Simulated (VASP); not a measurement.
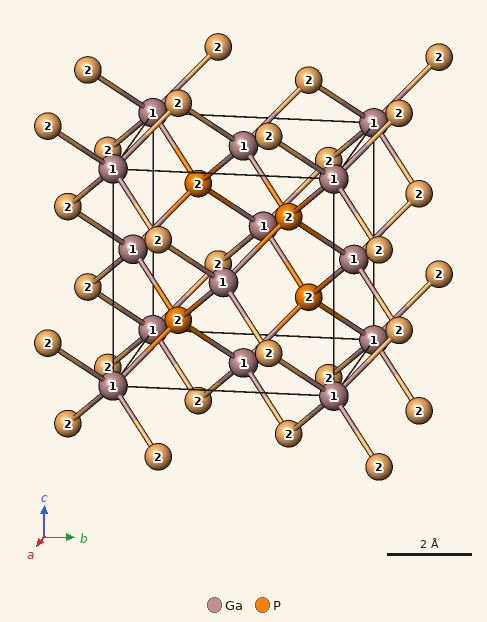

Figure 1. The input geometry (ball-and-stick view of the cell 4 times as large as that of the calculation, set on its symmetry axes, seen slightly off an axis; neighbours outside the cell are drawn fainter; atoms are numbered from 1 in the order of the input).

## Run report: GaP, potential calculation

The run: potential calculation of GaP (F-43m, 2 atoms in the cell). Method and program: Kohn-Sham DFT of a periodic cell, LDA, VASP PAW LDA potentials, recommended, no spin polarisation (VASP 6.6.1).

The structure was built on a prototype by a generator; it need not be a known phase.

OSZICAR
```
N       E                     dE             d eps       ncg     rms          rms(c)
DAV:   1     0.792959237683E+02    0.79296E+02   -0.93640E+03  1270   0.203E+03
DAV:   2    -0.424119946168E+01   -0.83537E+02   -0.80424E+02  1327   0.339E+02
DAV:   3    -0.106683250127E+02   -0.64271E+01   -0.63959E+01  1547   0.776E+01
DAV:   4    -0.107838193665E+02   -0.11549E+00   -0.11544E+00  1522   0.112E+01
DAV:   5    -0.107860725078E+02   -0.22531E-02   -0.22530E-02  1547   0.131E+00    0.448E+00
DAV:   6    -0.105080427069E+02    0.27803E+00   -0.45860E-01  1860   0.131E+01    0.288E+00
DAV:   7    -0.104577846499E+02    0.50258E-01   -0.11009E-01  1529   0.257E+00    0.107E+00
DAV:   8    -0.104531365456E+02    0.46481E-02   -0.13073E-02  1455   0.155E+00    0.195E-01
DAV:   9    -0.104531055350E+02    0.31011E-04   -0.10682E-03  1835   0.513E-01    0.597E-02
DAV:  10    -0.104531036569E+02    0.18780E-05   -0.53491E-05  1812   0.919E-02    0.215E-02
DAV:  11    -0.104531097222E+02   -0.60653E-05   -0.79723E-06  1515   0.491E-02    0.538E-03
DAV:  12    -0.104531095197E+02    0.20249E-06   -0.75809E-07  1560   0.132E-02    0.382E-03
DAV:  13    -0.104531095225E+02   -0.28540E-08   -0.11647E-07   922   0.354E-03
   1 F= -.10453110E+02 E0= -.10453110E+02  d E =-.177099E-32
```

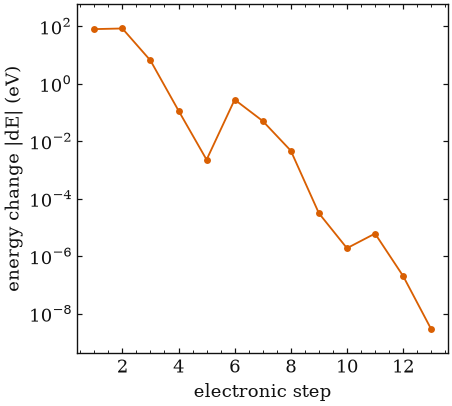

Figure 2. Convergence of the self-consistent field: energy change |dE| against the electronic step. It takes 13 electronic steps. The density is held fixed in the first few steps, and dE rises again when its update begins.

Parts of OUTCAR
```
PREC = Accurate
   ENCUT = 520
   EDIFF = 1E-7
   ISMEAR = 0
   LREAL = F
   LASPH = T
   NELM = 100
   ISIF = 2

 ion  position               nearest neighbor table
   1  0.000  0.000  0.000-   2 2.34   2 2.34   2 2.34   2 2.34
   2  0.250  0.250  0.250-   1 2.34   1 2.34   1 2.34   1 2.34

  LATTYP: Found a face centered cubic cell.
 ALAT       =     5.3931983470

  Lattice vectors:

 A1 = (   0.0000000000,   2.6965991735,   2.6965991735)
 A2 = (   2.6965991735,   0.0000000000,   2.6965991735)
 A3 = (   2.6965991735,   2.6965991735,   0.0000000000)

Analysis of symmetry for initial positions (statically):
=====================================================================
 Subroutine PRICEL returns:
 Original cell was already a primitive cell.

 Routine SETGRP: Setting up the symmetry group for a
 face centered cubic supercell.

 Subroutine GETGRP returns: Found 24 space group operations
 (whereof 24 operations were pure point group operations)
 out of a pool of 48 trial point group operations.

The static configuration has the point symmetry T_d .

Analysis of symmetry for dynamics (positions and initial velocities):
=====================================================================
 Subroutine PRICEL returns:
 Original cell was already a primitive cell.

 Routine SETGRP: Setting up the symmetry group for a
 face centered cubic supercell.

 Subroutine GETGRP returns: Found 24 space group operations
 (whereof 24 operations were pure point group operations)
 out of a pool of 48 trial point group operations.

The dynamic configuration has the point symmetry T_d .

 Subroutine INISYM returns: Found 24 space group operations
 (whereof 24 operations are pure point group operations),
 and found     1 'primitive' translations

----------------------------------------------------------------------------------------

                                     Primitive cell

  volume of cell :      39.2174

  direct lattice vectors                    reciprocal lattice vectors
     0.000000000  2.696599174  2.696599174    -0.185418732  0.185418732  0.185418732
     2.696599174  0.000000000  2.696599174     0.185418732 -0.185418732  0.185418732
     2.696599174  2.696599174  0.000000000     0.185418732  0.185418732 -0.185418732

  length of vectors
     3.813567123  3.813567123  3.813567123     0.321154665  0.321154665  0.321154665

  position of ions in fractional coordinates (direct lattice)
     0.000000000  0.000000000  0.000000000
     0.250000000  0.250000000  0.250000000

  ion indices of the primitive-cell ions
   primitive index   ion index
                 1           1
                 2           2

----------------------------------------------------------------------------------------

 KPOINTS: regular mesh

Automatic generation of k-mesh.
 Grid dimensions read from file:
 generate k-points for:   10   10   10

 Generating k-lattice:

  Cartesian coordinates                     Fractional coordinates (reciprocal lattice)
    -0.018541873  0.018541873  0.018541873     0.100000000  0.000000000  0.000000000
     0.018541873 -0.018541873  0.018541873     0.000000000  0.100000000  0.000000000
     0.018541873  0.018541873 -0.018541873     0.000000000  0.000000000  0.100000000

  Length of vectors
     0.032115466  0.032115466  0.032115466

  Shift w.r.t. Gamma in fractional coordinates (k-lattice)
     0.000000000  0.000000000  0.000000000

 Subroutine IBZKPT returns following result:
 ===========================================

 Found     47 irreducible k-points:

 Following reciprocal coordinates:
            Coordinates               Weight
  0.000000  0.000000  0.000000      1.000000
  0.100000  0.000000  0.000000      8.000000
  0.200000  0.000000  0.000000      8.000000
  0.300000  0.000000  0.000000      8.000000
  0.400000  0.000000  0.000000      8.000000
  0.500000  0.000000  0.000000      4.000000
  0.100000  0.100000  0.000000      6.000000
  0.200000  0.100000  0.000000     24.000000
  0.300000  0.100000  0.000000     24.000000
  0.400000  0.100000  0.000000     24.000000
  0.500000  0.100000  0.000000     24.000000
 -0.400000  0.100000  0.000000     24.000000
 -0.300000  0.100000  0.000000     24.000000
 -0.200000  0.100000  0.000000     24.000000
 -0.100000  0.100000  0.000000     12.000000
  0.200000  0.200000  0.000000      6.000000
  0.300000  0.200000  0.000000     24.000000
  0.400000  0.200000  0.000000     24.000000
  0.500000  0.200000  0.000000     24.000000
 -0.400000  0.200000  0.000000     24.000000
 -0.300000  0.200000  0.000000     24.000000
 -0.200000  0.200000  0.000000     12.000000
  0.300000  0.300000  0.000000      6.000000
  0.400000  0.300000  0.000000     24.000000
 [... further k-points ...]
   k-points           NKPTS =     47   k-points in BZ     NKDIM =     47   number of bands    NBANDS=     13
   number of dos      NEDOS =    301   number of ions     NIONS =      2
   total plane-waves  NPLWV =  21952
   dimension x,y,z NGX =    28 NGY =   28 NGZ =   28
   dimension x,y,z NGXF=    56 NGYF=   56 NGZF=   56
   ions per type =               1   1
   NGX,Y,Z   is equivalent  to a cutoff of  12.21, 12.21, 12.21 a.u.
   NGXF,Y,Z  is equivalent  to a cutoff of  24.41, 24.41, 24.41 a.u.
 SYSTEM =  unknown system
   PREC   = accura    normal or accurate (medium, high low for compatibility)
   ISTART =      0    job   : 0-new  1-cont  2-samecut
   ICHARG =      2    charge: 1-file 2-atom 10-const
   ISPIN  =      1    spin polarized calculation?
   LNONCOLLINEAR =      F non collinear calculations
   LSORBIT =      F    spin-orbit coupling
   LASPH  =      T    aspherical Exc in radial PAW
   ENCUT  =  520.0 eV  38.22 Ry    6.18 a.u.   7.09  7.09  7.09*2*pi/ulx,y,z
   NELM   =    100;   NELMIN=  2; NELMDL= -5     # of ELM steps
   EDIFF  = 0.1E-06   stopping-criterion for ELM
   LREAL  =      F    real-space projection
   EDIFFG = 0.1E-05   stopping-criterion for IOM
   NSW    =      0    number of steps for IOM
   IBRION =     -1    ionic relax: 0-MD 1-quasi-New 2-CG
   NFREE  =      0    steps in history (QN), initial steepest desc. (CG)
   ISIF   =      2    stress and relaxation
   ISYM   =      2    0-nonsym 1-usesym 2-fastsym
   POTIM  = 0.5000    time-step for ionic-motion
   TEBEG  =    0.0;   TEEND  =   0.0 temperature during run
   PSTRESS=    0.0 pullay stress
   NELECT =      18.0000    total number of electrons
   NUPDOWN=      -1.0000    fix difference up-down
   EMIN   =  10.00;   EMAX   =-10.00  energy-range for DOS
   EFERMI =   0.00;   METHOD = LEGACY
   ISMEAR =     0;   SIGMA  =   0.02  broadening in eV -4-tet -1-fermi 0-gaus
   EFERMI_NEDOS =   21; number of points for ismear=-14 and -15
   IALGO  =     38    algorithm
   IMIX   =      4    mixing-type and parameters
     AMIX     =   0.40;   BMIX     =  1.00
     AMIX_MAG =   1.60;   BMIX_MAG =  1.00
  volume/ion in A,a.u.               =      19.61       132.33
  Fermi-wavevector in a.u.,A,eV,Ry     =   1.262814  2.386372 21.697188  1.594698
  Thomas-Fermi vector in A             =   2.396203
   LORBIT       =      0    0 simple, 1 ext, 2 COOP (PROOUT), +10 PAW based schemes
   GGA     = CA    functional components
   LHFCALC =     F    Hartree Fock is set to
   AEXX    =    0.0000 exact exchange contribution
   IVDW    =     0    specifies the selected vdW correction
   LEPSILON=     F    determine dielectric tensor
   LRPA    =     F    only Hartree local field effects (RPA)
 non-spin polarized calculation
 Gauss-broadening in eV      SIGMA  =   0.02
  energy-cutoff  :      520.00
  volume of cell :       39.22
 maximum number of plane-waves:      1073
   NGX = 15   NGY = 15   NGZ = 15

 number of electron      17.9999999 magnetization

 Free energy of the ion-electron system (eV)
  ---------------------------------------------------
  ext. energy  EPLUGINS =         0.00000000
  ---------------------------------------------------
  free energy    TOTEN  =       -10.45310952 eV

  energy without entropy =      -10.45310952  energy(sigma->0) =      -10.45310952

 E-fermi :   4.9975     XC(G=0): -10.3063     alpha+bet :-11.2067

 val. band max:        4.8360874169   @ k =   0.0000   0.0000   0.0000
 cond. band min:       6.2387398336   @ k =   0.4000   0.4000   0.0000
 fundamental gap:      1.4026524168
 Fermi energy:         4.9974814031

 k-point     1 :       0.0000    0.0000    0.0000
  band No.  band energies     occupation
      1      -9.9263      2.00000
      2      -9.9263      2.00000
      3      -9.9263      2.00000
      4      -9.8183      2.00000
      5      -9.8183      2.00000
      6      -7.9159      2.00000
      7       4.8361      2.00000
      8       4.8361      2.00000
      9       4.8361      2.00000
     10       6.7374      0.00000
     11       8.6207      0.00000
     12       8.6207      0.00000
     13       8.6207      0.00000

 k-point     2 :       0.1000    0.0000    0.0000
  band No.  band energies     occupation
      1      -9.9359      2.00000
      2      -9.9229      2.00000
      3      -9.9229      2.00000
      4      -9.8184      2.00000
      5      -9.8184      2.00000
      6      -7.7803      2.00000
      7       3.6182      2.00000
      8       4.6704      2.00000
      9       4.6704      2.00000
     10       7.2756      0.00000
     11       8.8705      0.00000
     12       8.8705      0.00000
     13       8.9808      0.00000

 k-point     3 :       0.2000    0.0000    0.0000
  band No.  band energies     occupation
      1      -9.9592      2.00000
      2      -9.9148      2.00000
      3      -9.9148      2.00000
      4      -9.8179      2.00000
      5      -9.8179      2.00000
      6      -7.3868      2.00000
      7       1.7498      2.00000
      8       4.3157      2.00000
      9       4.3157      2.00000
     10       7.1324      0.00000
     11       9.3470      0.00000
     12       9.3470      0.00000
     13      10.3756      0.00000

 k-point     4 :       0.3000    0.0000    0.0000
  band No.  band energies     occupation
      1      -9.9854      2.00000
      2      -9.9063      2.00000
      3      -9.9063      2.00000
      4      -9.8155      2.00000
      5      -9.8155      2.00000
      6      -6.7810      2.00000
      7      -0.0229      2.00000
      8       3.9718      2.00000
      9       3.9718      2.00000
     10       6.7800      0.00000
     11       9.5721      0.00000
     12       9.5721      0.00000
     13      11.9694      0.00000

 k-point     5 :       0.4000    0.0000    0.0000
  band No.  band energies     occupation
      1     -10.0050      2.00000
      2      -9.9010      2.00000
      3      -9.9010      2.00000
      4      -9.8120      2.00000
      5      -9.8120      2.00000
      6      -6.0943      2.00000
      7      -1.4401      2.00000
      8       3.7402      2.00000
      9       3.7402      2.00000
     10       6.5348      0.00000
     11       9.5165      0.00000
     12       9.5165      0.00000
     13      12.8729      0.00000

 [... the levels of 18 k-points are left out ...]

 k-point    24 :       0.4000    0.3000    0.0000
  band No.  band energies     occupation
      1     -10.0272      2.00000
      2      -9.8743      2.00000
      3      -9.8719      2.00000
      4      -9.8461      2.00000
      5      -9.8002      2.00000
      6      -5.8406      2.00000
      7      -0.6858      2.00000
      8       2.0973      2.00000
      9       2.4699      2.00000
     10       6.7003      0.00000
     11       7.8291      0.00000
     12      12.4661      0.00000
     13      12.9539      0.00000

 [... further k-points ...]

------------------------ aborting loop because EDIFF is reached ----------------------------------------

  FORCE on cell =-STRESS in cart. coord.  units (eV):
  Direction    XX          YY          ZZ          XY          YZ          ZX
  --------------------------------------------------------------------------------------
  -------------------------------------------------------------------------------------
  Total        0.0066035      0.0066035      0.0066035     -0.0000000      0.0000000      0.0000000
  in kB        0.2697788      0.2697788      0.2697788     -0.0000000      0.0000000      0.0000000
  external PRESSURE =       0.2697788 kB  Pullay stress =       0.0000000 kB

 VOLUME and BASIS-vectors are now :
 -----------------------------------------------------------------------------
  energy-cutoff  :      520.00
  volume of cell :       39.22
      direct lattice vectors                 reciprocal lattice vectors
     0.000000000  2.696599174  2.696599174    -0.185418732  0.185418732  0.185418732
     2.696599174  0.000000000  2.696599174     0.185418732 -0.185418732  0.185418732
     2.696599174  2.696599174  0.000000000     0.185418732  0.185418732 -0.185418732

 POSITION                                       TOTAL-FORCE (eV/Angst)
 -----------------------------------------------------------------------------------
      0.00000      0.00000      0.00000        -0.000000      0.000000     -0.000000
      1.34830      1.34830      1.34830         0.000000     -0.000000      0.000000
 -----------------------------------------------------------------------------------
    total drift:                                0.000000      0.000000      0.000000

  FREE ENERGIE OF THE ION-ELECTRON SYSTEM (eV)
  ---------------------------------------------------
  free  energy   TOTEN  =       -10.4531095225 eV

  energy  without entropy=      -10.4531095225  energy(sigma->0) =      -10.45310952
```

CONTCAR
```
GaP
   1.00000000000000
     0.0000000000000000    2.6965991735000001    2.6965991735000001
     2.6965991735000001    0.0000000000000000    2.6965991735000001
     2.6965991735000001    2.6965991735000001    0.0000000000000000
  Ga              P
     1     1
Direct
     0.0000000000000000    0.0000000000000000    0.0000000000000000
     0.2500000000000000    0.2500000000000000    0.2500000000000000

  0.00000000E+00  0.00000000E+00  0.00000000E+00
  0.00000000E+00  0.00000000E+00  0.00000000E+00
```

This output came from the following input.

INCAR
```
PREC = Accurate ; ENCUT = 520
EDIFF = 1E-7 ; ISMEAR = 0
SIGMA = 0.02 ; LREAL = F
LASPH = T ; NELM = 100
ALGO = Normal ; ISIF = 2
LWAVE = F ; LCHARG = T
LVHAR = T
```

KPOINTS
```
regular mesh
0
Gamma
  10 10 10
```

POSCAR
```
GaP                                     
1.0
    0.0000000000      2.6965991735      2.6965991735
    2.6965991735      0.0000000000      2.6965991735
    2.6965991735      2.6965991735      0.0000000000
  Ga              P             
     1     1
Direct
     0.0000000000000000    0.0000000000000000    0.0000000000000000
     0.2500000000000000    0.2500000000000000    0.2500000000000000
```

Run as:
```bash
cat potpaw_LDA.64/Ga_d/POTCAR potpaw_LDA.64/P/POTCAR > POTCAR
mpirun -np 1 vasp_std > vasp.out
```

Key numbers

| quantity | value |
| --- | --- |
| outcome | converged |
| space group (tolerance 0.01 Å) | F-43m (216) |
| electrons treated | 18 |
| free energy | −10.4531 eV |
| Fermi energy of the self-consistent step | 4.997 eV |
| gap on the k-point mesh | 1.40 eV |
| pressure | 0.03 GPa |
| largest force (length of the vector) | under 0.001 eV/Å |
| hardware | 1 thread of Intel Xeon (Granite Rapids), 176 GiB of memory available, shared host |
| wall time | 8.7 s |
| peak memory | 0.15 GiB |
